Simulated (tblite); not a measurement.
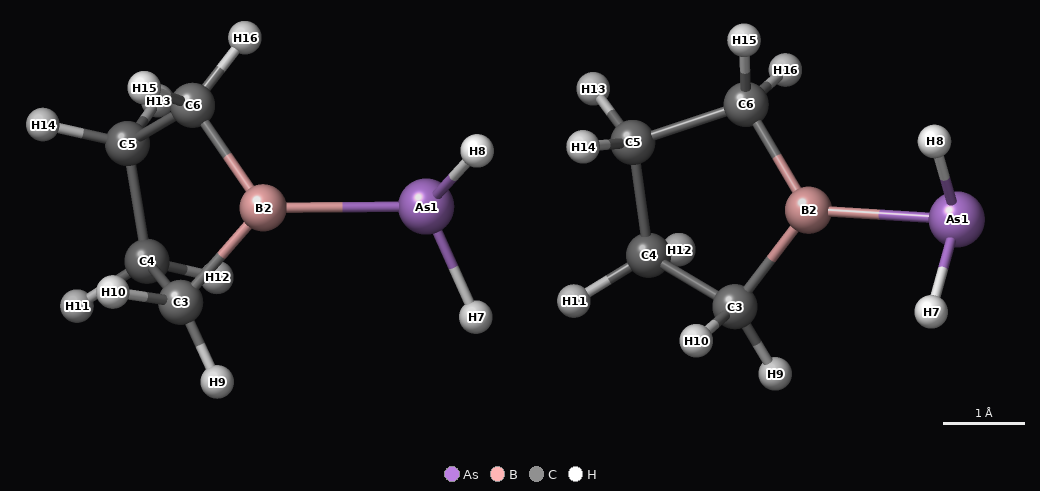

Two geometries of C₄H₁₀AsB, drawn at one scale. One is the start of a relaxation, the other its converged end. The picture is a ball-and-stick view, seen from a free direction.

The calculation used tblite, GFN2-xTB geometry optimisation, gas phase. 

Which geometry has the lower energy?

Answer. The right one is the relaxed one. Over 114 geometry steps the energy falls by 1.443 eV. The atom that moves furthest after the best rigid fit is H7 (1.89 Å). By element the largest moves are H 1.89 Å, C 0.67 Å, B 0.52 Å, As 0.52 Å. Among the contacts that change: As1–H8 1.571 → 1.502 Å, C5–C6 1.495 → 1.538 Å, As1–H7 1.543 → 1.502 Å, As1–B2 2.034 → 2.000 Å. Among the angles between lasting bonds that change: H7–As1–H8 113.5° → 90.4°, B2–As1–H7 114.0° → 94.5°, B2–As1–H8 110.9° → 94.2°. Among other motions, torsion angles change about B2–C6 by about 60°, C5–C6 by about 45°. Cost: 0.67 s on 1 thread of Arm Neoverse V1, with other jobs on the host.
